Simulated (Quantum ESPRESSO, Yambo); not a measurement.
Related calculations, starting from WSeS (2H monolayer (Janus)).

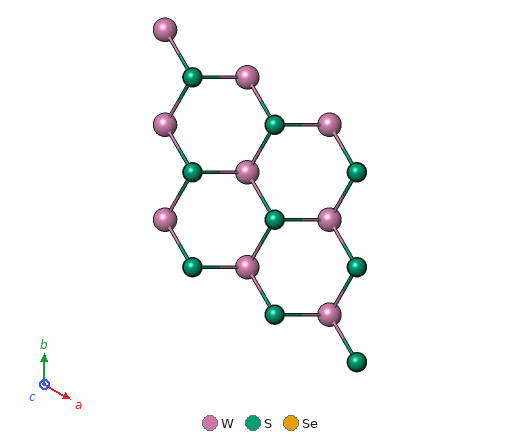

The structure (tungsten pink, sulfur teal, selenium orange). 3×3×1 cells are drawn.

The cell holds 3 atoms: 1 W, 1 S and 1 Se. Its edges and angles: a = 3.253 Å, b = 3.253 Å, c = 16.000 Å, α = 90.0°, β = 90.0°, γ = 120.0°. Vacuum lies along c.

```xyz
3
Lattice="3.2528 0.0000 0.0000 -1.6264 2.8170 0.0000 0.0000 0.0000 16.0000" Properties=species:S:1:pos:R:3
W     0.0000    1.8780    8.0591
S     1.6264    0.9390    9.5960
Se    1.6264    0.9390    6.3449
```

The structure was relaxed with PBE. The runs that relaxed it are not among those shown. Spin-orbit coupling is left out unless a run names it.

Binding of the lowest exciton below the direct gap on several meshes. Program: Yambo 5.3.0.

```
    run  100 / in-plane k points  binding (eV)
15×15×1                   0.4444         0.543
12×12×1                   0.6944         0.599
  6×6×1                    2.778         0.759
```

Question: Fit the values against 100 / in-plane k points by a straight line and predict the withheld run, 9×9×1 (100 / in-plane k points = 1.235). How good is the prediction?

Least squares: the means are x = 1.306 and y = 0.634 eV; Σ(x − x̄)(y − ȳ) = 0.2836 and Σ(x − x̄)² = 3.282, so the slope is 0.0864.

binding: 0.521 +0.0864 x eV, with an r.m.s. residual of 0.014 eV. It predicts 0.627 eV; the run gave 0.679 eV, a miss of +0.052 eV, 24 % of the range of the series. The form is too simple for this series.

With all rows in place the slope between neighbours lies between +0.05181 and +0.2263, so the series is no line and its intercept is not to be trusted; the two rows nearest to it give 0.442 eV.

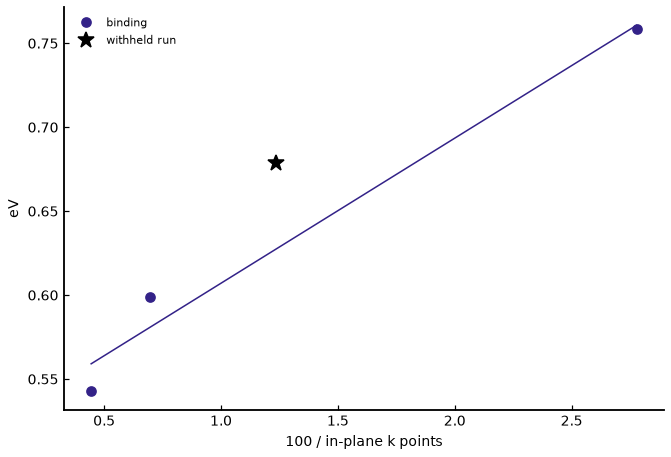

The fit and the withheld run.

Limits: not at the basis limit; no spin-orbit coupling.

Measured cost of this study's runs, whether or not they are used above (PBE, WSeS, 3 atoms, cutoff 104 Ry), on shared hosts:

| program | run | k-mesh | bands | hardware | wall time |
| --- | --- | --- | --- | --- | --- |
| Quantum ESPRESSO's pw.x | SCF | 12×12×1 | – | 4 MPI ranks of Arm Neoverse V2 | 37 s |
| Quantum ESPRESSO's pw.x | states at fixed density | 9×9×1 | 39 | 4 MPI ranks of Arm Neoverse V2 | 11 s |
| Quantum ESPRESSO's pw.x | states at fixed density | 12×12×1 | 39 | 4 MPI ranks of Arm Neoverse V2 | 19 s |
| Quantum ESPRESSO's pw.x | states at fixed density | 15×15×1 | 39 | 4 MPI ranks of Arm Neoverse V2 | 26 s |

Each time is that of one step. Some steps read the files of earlier runs, which need not all be listed here.

[Paths, hosts, dates, memory and timing lines, banners, echoed tables and standing remarks are left out of the program output.]

[Logs are printed without paths, hosts, clocks, repeated set-up lines and the standing remarks that a program may print on its own settings, such as how far it seeks lower states.]

[Runs of the session that timed out or met a known fault of the program may be left out.]

[Hosts, paths, dates, database ids (printed as entryN), source tags and the programs' standing remarks are cut or masked in the printed files.]

[This study's Quantum ESPRESSO runs used version 7.5.]
